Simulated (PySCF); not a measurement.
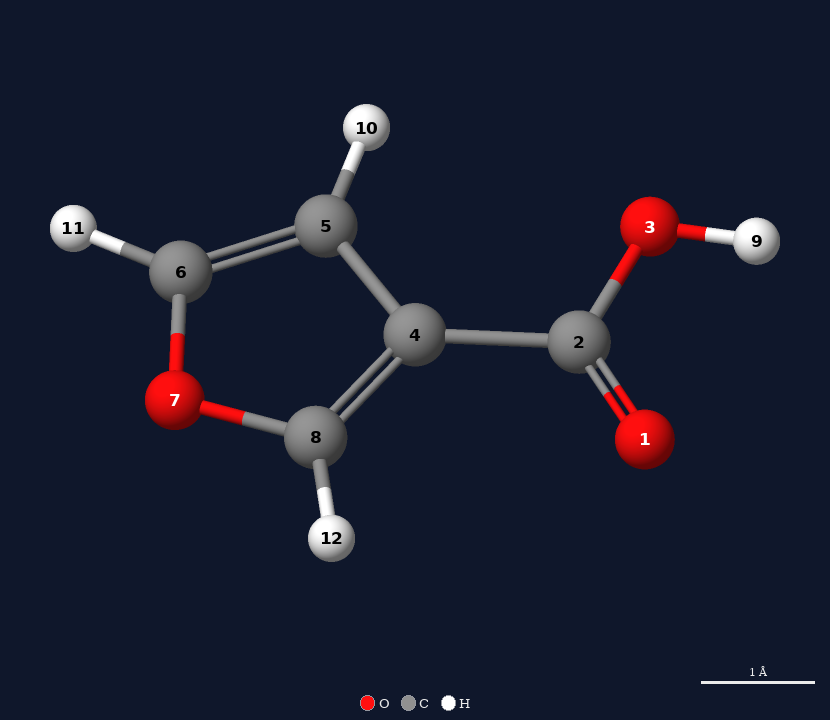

The geometry was computed by an optimisation with PBE0-D3(BJ)/def2-SVP. No frequency run is at hand to confirm it as a minimum.

Which atoms are bonded, and how long are the bonds?

```csv
bond,length (Å),order
O1–C2,1.206,double
C2–O3,1.341,single
C2–C4,1.467,single
O3–H9,0.969,single
C4–C5,1.434,aromatic
C4–C8,1.369,aromatic
C5–C6,1.359,aromatic
C5–H10,1.087,single
C6–O7,1.355,aromatic
C6–H11,1.087,single
O7–C8,1.336,aromatic
C8–H12,1.087,single
```

Run time: the PBE0-D3(BJ)/def2-SVP geometry optimisation behind this (12 atoms in its input) took 48 s on one thread (processor not recorded).
